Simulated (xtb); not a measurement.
Calculation of the molecule and its ions, with input and output: CuNH3Br3 (charge −1)

The run: calculation of the molecule and its ions of CuNH3Br3, charge −1, multiplicity 2, SMILES [NH3]->[Cu-]([Br])([Br])[Br]. Method and program: GFN2-xTB (xtb 6.7.1).

The geometry was optimised with GFN2-xTB.

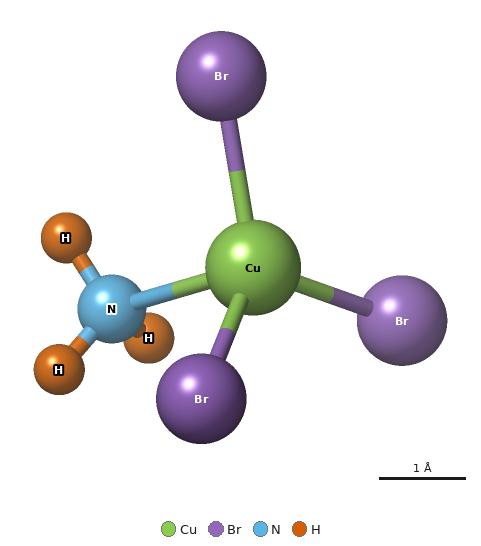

The structure (ball-and-stick view, seen at a tilt). Sticks mark near contacts. Bond lengths as drawn: Br–Cu 2.28 to 2.29 Å, Cu–N 2.31 Å and H–N 1.01 Å.

## Input file (mol.coord)
```
$coord
     -0.035885899107      1.988105266674      1.026215771978  cu
      3.797574722787      1.705817978177      2.976602105204  br
     -0.044767611892      4.247537410321     -2.659827314933  br
     -3.885050145096      1.591678520250      2.925201554614  br
      0.034411912729     -1.952465031963     -0.851132646531  n
      0.024169597134     -1.724016040757     -2.753614422498  h
     -1.509324255739     -2.958422939885     -0.326941516822  h
      1.618871679183     -2.898254060077     -0.336503531012  h
$end
```

Machine: 1 thread of Intel Xeon @ 2.50GHz (Skylake/Cascade Lake), 189 GiB of memory available, shared host.

Launch command:
```bash
xtb mol.coord --gfn 2 --acc 30 --chrg -1 --uhf 1 --vipea > mol.out
```

## Log
```
* xtb version 6.7.1
   ID    Z sym.   atoms
    1   29 cu     1
    2   35 br     2-4
    3    7 n      5
    4    1 h      6-8

           -------------------------------------------------
          |                Calculation Setup                |
           -------------------------------------------------

          program call               : xtb mol.coord --gfn 2 --acc 30 --chrg -1 --uhf 1 --vipea
          coordinate file            : mol.coord
          omp threads                :                     1

molecular fragmentation (1/2 indicates fragments):
11112222
# atoms in fragment 1/2:     4     4
 fragment masses (1/2) :      303.26       17.03
CMA distance (Bohr)    :   4.876
constraining FC (au)   :  0.0500

           -------------------------------------------------
          |                 G F N 2 - x T B                 |
           -------------------------------------------------

      * Hamiltonian:
        H0-scaling (s, p, d)           1.850000    2.230000    2.230000
        zeta-weighting                 0.500000
      * Dispersion:
        s8                             2.700000
        a1                             0.520000
        a2                             5.000000
        s9                             5.000000
      * Repulsion:
        kExp                           1.500000    1.000000
        rExp                           1.000000
      * Coulomb:
        alpha                          2.000000
        third order                    shell-resolved
        anisotropic                    true
        a3                             3.000000
        a5                             4.000000
        cn-shift                       1.200000
        cn-exp                         4.000000
        max-rad                        5.000000

          ...................................................
          :                      SETUP                      :
          :.................................................:
          :  # basis functions                  47          :
          :  # atomic orbitals                  43          :
          :  # shells                           17          :
          :  # electrons                        41          :
          :  max. iterations                   250          :
          :  Hamiltonian                  GFN2-xTB          :
          :  restarted?                      false          :
          :  GBSA solvation                  false          :
          :  PC potential                    false          :
          :  electronic temp.          300.0000000     K    :
          :  accuracy                   30.0000000          :
          :  -> integral cutoff          0.2000000E+02      :
          :  -> integral neglect         0.3000000E-06      :
          :  -> SCF convergence          0.3000000E-04 Eh   :
          :  -> wf. convergence          0.3000000E-02 e    :
          :  Broyden damping             0.4000000          :
          :  net charge                         -1          :
          :  unpaired electrons                  1          :
          ...................................................

 iter      E             dE          RMSdq      gap      omega  full diag
   1    -20.8306639 -0.208307E+02  0.706E+00    9.45       0.0  T
   2    -21.0319602 -0.201296E+00  0.412E+00    7.96       1.0  T
   3    -21.0445912 -0.126310E-01  0.302E+00    8.64       1.0  T
   4    -21.0441389  0.452298E-03  0.241E+00    8.71       1.0  T
   5    -21.0524763 -0.833741E-02  0.109E+00    9.13       1.0  T
   6    -21.0534786 -0.100227E-02  0.587E-01    8.88       1.0  T
   7    -21.0537822 -0.303593E-03  0.414E-01    8.92       1.0  T
   8    -21.0537156  0.666324E-04  0.346E-01    8.91       1.0  T
   9    -21.0538983 -0.182741E-03  0.162E-01    8.89       1.0  T
  10    -21.0539089 -0.105438E-04  0.104E-01    8.90       1.0  T
  11    -21.0539070  0.183332E-05  0.745E-02    8.90       1.0  T
  12    -21.0539145 -0.746608E-05  0.495E-02    8.91       1.0  T
  13    -21.0539198 -0.532262E-05  0.171E-02    8.91       2.1  T
  14    -21.0539197  0.611224E-07  0.174E-02    8.91       2.0  T

   *** convergence criteria satisfied after 14 iterations ***

         #    Occupation            Energy/Eh            Energy/eV
      -------------------------------------------------------------
         1        2.0000           -0.6828777             -18.5820
       ...           ...                  ...                  ...
        15        2.0000           -0.2615298              -7.1166
        16        2.0000           -0.2535711              -6.9000
        17        2.0000           -0.2515718              -6.8456
        18        2.0000           -0.2494252              -6.7872
        19        2.0000           -0.2480916              -6.7509
        20        1.8353           -0.2398889              -6.5277
        21        1.1648           -0.2368044              -6.4438 (HOMO)
        22                          0.0907224               2.4687 (LUMO)
        23                          0.1523208               4.1449
        24                          0.1859979               5.0613
        25                          0.1879020               5.1131
        26                          0.1896508               5.1607
       ...                                ...                  ...
        43                          1.5052812              40.9608
      -------------------------------------------------------------
                  HL-Gap            0.3275268 Eh            8.9125 eV
             Fermi-level           -0.1556938 Eh           -4.2366 eV

 SCC (total)                   0 d,  0 h,  0 min,  0.080 sec
 SCC setup                      ...        0 min,  0.000 sec (  0.194%)
 Dispersion                     ...        0 min,  0.000 sec (  0.092%)
 classical contributions        ...        0 min,  0.000 sec (  0.032%)
 integral evaluation            ...        0 min,  0.009 sec ( 11.265%)
 iterations                     ...        0 min,  0.052 sec ( 65.077%)
 molecular gradient             ...        0 min,  0.018 sec ( 22.857%)
 printout                       ...        0 min,  0.000 sec (  0.440%)

         :::::::::::::::::::::::::::::::::::::::::::::::::::::
         ::                     SUMMARY                     ::
         :::::::::::::::::::::::::::::::::::::::::::::::::::::
         :: total energy             -20.989887773409 Eh    ::
         :: gradient norm              0.000109669670 Eh/a0 ::
         :: HOMO-LUMO gap              8.912458083318 eV    ::
         ::.................................................::
         :: SCC energy               -21.053906382302 Eh    ::
         :: -> isotropic ES            0.157298691489 Eh    ::
         :: -> anisotropic ES         -0.007104461228 Eh    ::
         :: -> anisotropic XC         -0.029024667939 Eh    ::
         :: -> dispersion             -0.008463566553 Eh    ::
         :: repulsion energy           0.064018608892 Eh    ::
         :: add. restraining           0.000000000000 Eh    ::
         :: total charge              -0.999999999999 e     ::
         :::::::::::::::::::::::::::::::::::::::::::::::::::::

           -------------------------------------------------
          |        vertical delta SCC IP calculation        |
           -------------------------------------------------

 iter      E             dE          RMSdq      gap      omega  full diag
   1    -20.6769200 -0.206769E+02  0.261E+00    0.08       0.0  T
   2    -20.6502881  0.266320E-01  0.528E+00    0.01       1.0  T
   3    -20.6622758 -0.119877E-01  0.403E+00    0.03       1.0  T
   4    -20.6672354 -0.495962E-02  0.441E+00    0.00       1.0  T
   5    -20.6944315 -0.271961E-01  0.284E+00    0.04       1.0  T
   6    -20.7159728 -0.215413E-01  0.100E+00    0.05       1.0  T
   7    -20.7164471 -0.474320E-03  0.971E-01    0.05       1.0  T
   8    -20.7163827  0.644180E-04  0.973E-01    0.04       1.0  T
   9    -20.7165939 -0.211154E-03  0.818E-01    0.03       1.0  T
  10    -20.7132577  0.333619E-02  0.124E+00    0.03       1.0  T
  11    -20.7181459 -0.488824E-02  0.455E-01    0.04       1.0  T
  12    -20.7170293  0.111666E-02  0.788E-01    0.03       1.0  T
  13    -20.7180981 -0.106880E-02  0.388E-01    0.04       1.0  T
  14    -20.7182475 -0.149460E-03  0.311E-01    0.04       1.0  T
  15    -20.7183554 -0.107845E-03  0.203E-01    0.04       1.0  T
  16    -20.7184875 -0.132105E-03  0.793E-02    0.04       1.0  T
  17    -20.7185086 -0.211575E-04  0.316E-02    0.04       1.1  T
  18    -20.7185110 -0.232732E-05  0.164E-02    0.04       2.2  T
  19    -20.7185112 -0.192844E-06  0.140E-02    0.04       2.5  T
     SCC iter.                  ...        0 min,  0.058 sec
     gradient                   ...        0 min,  0.017 sec
------------------------------------------------------------------------
empirical IP shift (eV):    4.8455
delta SCC IP (eV):    4.2814
------------------------------------------------------------------------
           -------------------------------------------------
          |        vertical delta SCC EA calculation        |
           -------------------------------------------------

 iter      E             dE          RMSdq      gap      omega  full diag
   1    -21.1428073 -0.211428E+02  0.454E+00    9.89       0.0  T
   2    -21.1573305 -0.145231E-01  0.277E+00    8.43       1.0  T
   3    -21.1636900 -0.635959E-02  0.136E+00    5.98       1.0  T
   4    -21.1649468 -0.125671E-02  0.859E-01    5.88       1.0  T
   5    -21.1652773 -0.330559E-03  0.426E-01    5.85       1.0  T
   6    -21.1653511 -0.738080E-04  0.172E-01    5.83       1.0  T
   7    -21.1653634 -0.122899E-04  0.622E-02    5.80       1.0  T
   8    -21.1653639 -0.508943E-06  0.384E-02    5.79       1.0  T
   9    -21.1653647 -0.818802E-06  0.784E-03    5.79       4.5  T
  10    -21.1653648 -0.481346E-07  0.611E-03    5.79       5.8  T
     SCC iter.                  ...        0 min,  0.049 sec
     gradient                   ...        0 min,  0.022 sec
------------------------------------------------------------------------
empirical EA shift (eV):    4.8455
delta SCC EA (eV):   -1.8129
------------------------------------------------------------------------
           -------------------------------------------------
          |                Property Printout                |
           -------------------------------------------------

    * Orbital Energies and Occupations

         #    Occupation            Energy/Eh            Energy/eV
      -------------------------------------------------------------
         1        2.0000           -0.4903285             -13.3425
       ...           ...                  ...                  ...
         9        2.0000           -0.0732852              -1.9942
        10        2.0000           -0.0706168              -1.9216
        11        2.0000           -0.0663602              -1.8058
        12        2.0000           -0.0644640              -1.7542
        13        2.0000           -0.0629584              -1.7132
        14        2.0000           -0.0618328              -1.6826
        15        2.0000           -0.0601541              -1.6369
        16        2.0000           -0.0581383              -1.5820
        17        2.0000            0.0430494               1.1714
        18        2.0000            0.0437764               1.1912
        19        2.0000            0.0463678               1.2617
        20        2.0000            0.0475385               1.2936
        21        2.0000            0.0488759               1.3300 (HOMO)
        22                          0.2614790               7.1152 (LUMO)
        23                          0.3820003              10.3948
        24                          0.3945670              10.7367
        25                          0.3958967              10.7729
        26                          0.3996349              10.8746
        27                          0.4107806              11.1779
        28                          0.4123657              11.2210
        29                          0.4149398              11.2911
        30                          0.4159013              11.3172
        31                          0.4167918              11.3415
        32                          0.4195386              11.4162
       ...                                ...                  ...
        43                          1.7314893              47.1162
      -------------------------------------------------------------
                  HL-Gap            0.2126031 Eh            5.7852 eV
             Fermi-level            0.1551774 Eh            4.2226 eV

     #   Z          covCN         q      C6AA      α(0)
     1  29 cu       2.846     0.077   148.149    27.715
     2  35 br       0.823    -0.716   205.744    23.126
     3  35 br       0.824    -0.721   205.897    23.135
     4  35 br       0.823    -0.716   205.744    23.126
     5   7 n        2.966    -0.332    28.512     7.931
     6   1 h        0.860     0.139     1.478     1.905
     7   1 h        0.860     0.134     1.513     1.927
     8   1 h        0.860     0.134     1.513     1.927

 Mol. C6AA /au·bohr⁶  :       4067.023633
 Mol. C8AA /au·bohr⁸  :     236741.729451
 Mol. α(0) /au        :        110.791216

Wiberg/Mayer (AO) data.
largest (>0.10) Wiberg bond orders for each atom

 ---------------------------------------------------------------------------
     #   Z sym  total        # sym  WBO       # sym  WBO       # sym  WBO
 ---------------------------------------------------------------------------
     1  29 cu   1.579 --     2 br   0.477     4 br   0.477     3 br   0.474
                             5 n    0.146
     2  35 br   0.505 --     1 cu   0.477
     3  35 br   0.501 --     1 cu   0.474
     4  35 br   0.505 --     1 cu   0.477
     5   7 n    3.098 --     7 h    0.978     8 h    0.978     6 h    0.976
                             1 cu   0.146
     6   1 h    0.981 --     5 n    0.976
     7   1 h    0.982 --     5 n    0.978
     8   1 h    0.982 --     5 n    0.978
 ---------------------------------------------------------------------------

Topologies differ in total number of bonds
Writing topology from bond orders to xtbtopo.mol

molecular dipole:
                 x           y           z       tot (Debye)
 q only:        0.099      -5.649      -2.420
   full:        0.110      -6.299      -2.669      17.391
molecular quadrupole (traceless):
                xx          xy          yy          xz          yz          zz
 q only:       -4.583      -0.140       3.418      -0.077       2.551       1.165
  q+dip:      -13.213      -0.479      14.102      -0.238      10.384      -0.888
   full:      -13.004      -0.470      13.826      -0.234      10.170      -0.822

           -------------------------------------------------
          | TOTAL ENERGY              -21.101332816915 Eh   |
          | GRADIENT NORM               0.042221470438 Eh/α |
          | HOMO-LUMO GAP               5.785224182650 eV   |
           -------------------------------------------------

------------------------------------------------------------------------
------------------------------------------------------------------------
 total:
 *  cpu-time:     0 d,  0 h,  0 min,  0.122 sec
 * ratio c/w:     0.354 speedup
 SCF:
 *  cpu-time:     0 d,  0 h,  0 min,  0.084 sec
 * ratio c/w:     0.322 speedup
```

## Standard error
```
normal termination of xtb
```

## Results in brief

```json
{"quantity": "outcome", "value": "converged"}
{"quantity": "electrons treated", "value": "41"}
{"quantity": "total energy", "value": "−20.989888 hartree"}
{"quantity": "dispersion energy", "value": "−0.008464 hartree"}
{"quantity": "basis functions", "value": "47"}
{"quantity": "peak memory", "value": "0.071 GiB"}
```

Settings noted for this run: method = gfn2-xtb; task = vipea; x = {"accuracy": 30}; geo = {"prev": "A"}. These settings are looser than, or depart from, a standard set-up, so the numbers are not reference values for this system. Also noted for this run: no spin polarisation: high-spin states lie too high.
